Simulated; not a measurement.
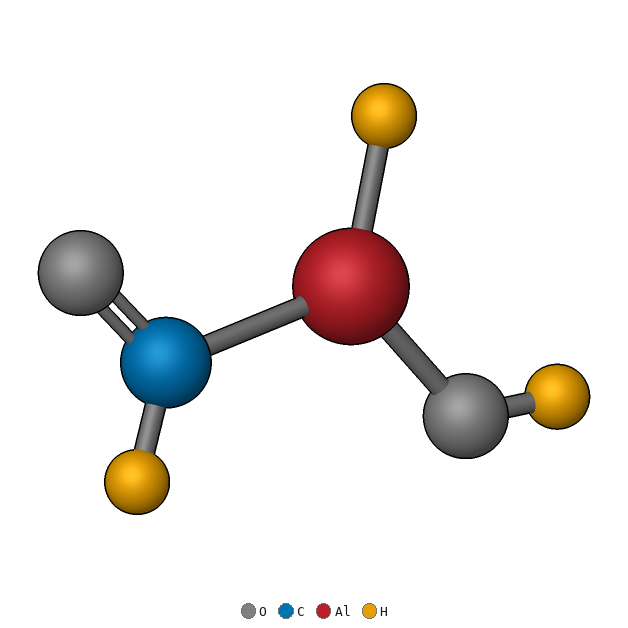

Source: calculation with the program.

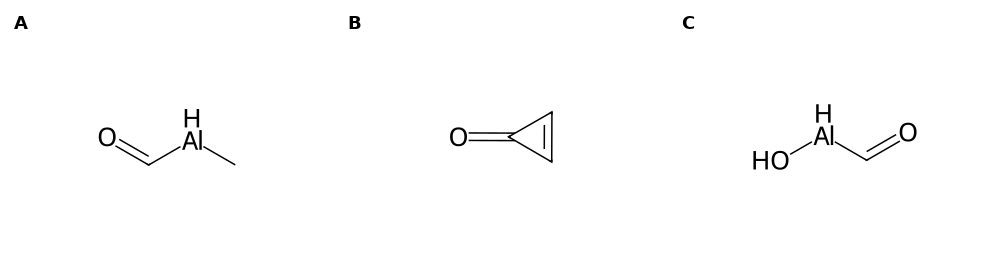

**Which structural formula matches the 3D model?**

C, `O=[CH][AlH][OH]`.

Cost: 3 timed runs behind this (inputs of 6 to 9 atoms) took 5.5 to 21 s of wall time each, on 2 to 4 threads of Arm Neoverse V1 or Intel Xeon Platinum 8488C. The hosts were shared, and the program was a development build.
